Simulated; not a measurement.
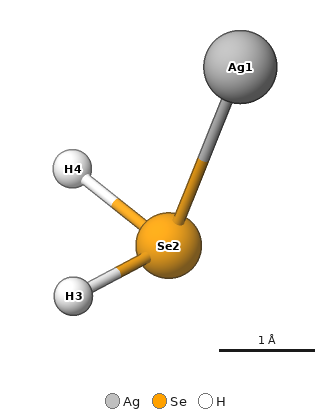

Fig. 1: The input geometry of run 1 (ball-and-stick view, seen at a tilt; atoms are numbered from 1 in the order of the input). Sticks mark near contacts.

# AgH2Se: a changed input and its effect

System: AgH2Se, charge +1.
Method of run 1: RKS r2SCAN-D4/def2-TZVPPD.

The geometry comes from this level: PBE0-D4/def2-TZVP. Text and figures count atoms from 1; the logs count them from 0 in places.

Input, run 1:
```yaml
crystal:
  periodic: [false, false, false]
  atoms:
    - {symbol: Ag, position_ang: [0.300187, -1.080142, -1.696779]}
    - {symbol: Se, position_ang: [-0.676504, 0.297778, 0.203141]}
    - {symbol: H, position_ang: [-0.045554, -0.497492, 1.271186]}
    - {symbol: H, position_ang: [0.421870, 1.279856, 0.222452]}
basis:
  gaussian: {orbitals: "def2-TZVPPD.json"}
total_charge: 1
hamiltonian: {xc: r2scan, dispersion: d4}
```

Command:
```bash
dft run in.yaml --threads 2 --pin off --events-out ev --progress --plain --max-ram 5222MiB
```

Hardware: 2 threads of Arm Neoverse V1, 23 GiB of memory available, shared host.

Output (run 1):
```
Functional definition: r2SCAN
  parameter k0 = 0.174
  parameter k1 = 0.065
  parameter a1 = 4.9479
  exchange = r2scan_x(k0 = k0, k1 = k1, a1 = a1)
  correlation = r2scan_c
885 factors; their error is unknown
mean field evaluation 1: about -69368.7121 eV, gradient 7.4e1 eV
mean field evaluation 2: about -69292.1487 eV, gradient 2.3e2 eV
mean field evaluation 4: about -69375.7031 eV, gradient 1.8e1 eV
mean field evaluation 8: about -69376.4274 eV, gradient 5.0e-2 eV
mean field evaluation 16: about -69376.4161 eV, gradient 7.6e-5 eV
mean field -69376.41612750 eV, -2549.5362676618 hartree, gradient 7.6e-5 eV, S^2 0.000000; 0 other end points of the search recorded, 0 dependent functions left out
reference -69376.41613776 eV, -2549.5362680389 hartree; 27, 27 occupied and 120, 120 virtual orbitals, 885 factors
Total energy: -69376.42909330 eV, -2549.5367441463 hartree
```

For run 2 the input was changed thus:
```diff
-    - {symbol: Se, position_ang: [-0.676504, 0.297778, 0.203141]}
-    - {symbol: H, position_ang: [-0.045554, -0.497492, 1.271186]}
-    - {symbol: H, position_ang: [0.421870, 1.279856, 0.222452]}
+    - {symbol: Se, position_ang: [-0.695265, 0.365287, 0.309189]}
+    - {symbol: H, position_ang: [-0.064315, -0.429983, 1.377235]}
+    - {symbol: H, position_ang: [0.403109, 1.347364, 0.328500]}
```

Predict how the results change.

With the same method and basis, run 2 lies 1.3 kcal/mol higher.

Output (run 2):
```
Functional definition: r2SCAN
  parameter k0 = 0.174
  parameter k1 = 0.065
  parameter a1 = 4.9479
  exchange = r2scan_x(k0 = k0, k1 = k1, a1 = a1)
  correlation = r2scan_c
885 factors; their error is unknown
mean field evaluation 1: about -69368.8599 eV, gradient 7.3e1 eV
mean field evaluation 2: about -69299.3534 eV, gradient 2.2e2 eV
mean field evaluation 4: about -69375.6222 eV, gradient 1.8e1 eV
mean field evaluation 8: about -69376.3731 eV, gradient 5.0e-2 eV
mean field evaluation 16: about -69376.3617 eV, gradient 1.2e-5 eV
mean field -69376.36165407 eV, -2549.5342658000 hartree, gradient 1.2e-5 eV, S^2 0.000000; 0 other end points of the search recorded, 0 dependent functions left out
reference -69376.36166437 eV, -2549.5342661787 hartree; 27, 27 occupied and 120, 120 virtual orbitals, 885 factors
Total energy: -69376.37458397 eV, -2549.5347409653 hartree
```

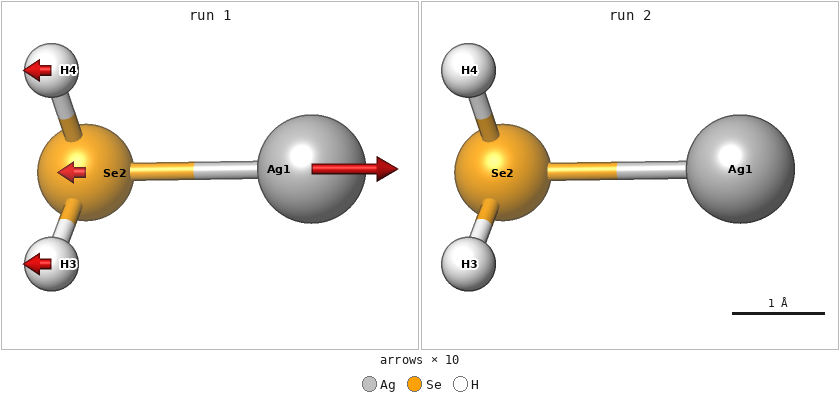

Fig. 2: The two input geometries at one scale (ball-and-stick view, seen on its broad side). The red arrows on the first give the shifts of the atoms after the best rigid fit, magnified 10 times. The largest move after the best rigid fit is that of Ag1, 0.095 Å. By element the largest moves are Ag 0.095 Å, H 0.032 Å, Se 0.032 Å. Among the contacts that change: Ag1–Se2 2.542 → 2.665 Å.

The two runs side by side:

| quantity | run 1 | run 2 |
| --- | --- | --- |
| outcome | converged | converged |
| total energy (hartree) | −2549.536744 | −2549.534741 |
| basis functions | 147 | 147 |
| wall time (shared host) | 5 s | 4.7 s |
